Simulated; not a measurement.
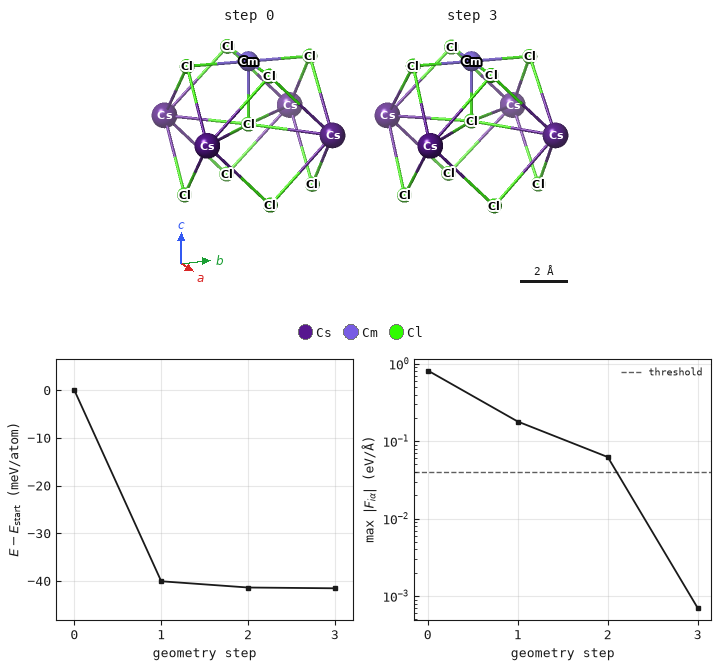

First and last geometry of a relaxation of a crystal of Cs2CmCl6 (built on the K2PtCl6 type) (coarse preliminary run), with the history of the run. Style: ball-and-stick. Shown: the atoms within 4.2 Å of the atom that moves most (axes of the conventional cell (4 times the calculation's cell)), slightly off an axis. Lengths and directions refer to the drawn axes.

These are results of DFT PBE, scalar-relativistic, plane waves, PAW, not measurements. Set-up: plane-wave cutoff 420 eV; k-point mesh 4 × 4 × 4; occupations gaussian; smearing width 0.05 eV; collinear spin; atoms relaxed in a fixed cell; force threshold 0.04 eV/Å; at most 40 steps.

What do the curves and the structures tell?

Answer. It converged. The largest moves, 0.14 Å, are those of Cl atoms. Cs and Cm stay in place. The lattice vectors keep their values. Near-neighbour distances that change, for instance: Cl–Cm 2.774 → 2.635 Å, Cl–Cs 4.004 → 4.008 Å. Bond angles that change, for instance: Cs–Cl–Cs 178.4° → 174.4°. The space group stays Fm-3m (No. 225). After 3 geometry steps the energy has fallen by 41.5 meV per atom. Largest force component: 0.82 eV/Å at the start, 0.0007 eV/Å at the end. The run may lie on a higher electronic state than the lowest, so the end point isn't shown to be the ground-state structure.

```csv
step,"E − E(0), meV/atom","largest force component, eV/Å"
0,0.00,0.8168
1,-40.04,0.1791
2,-41.35,0.0623
3,-41.52,0.0007
```

The PBE relaxation behind this (9 atoms in its input) took 43 s (wall time) on 4 threads (processor not recorded). The program was a development build.
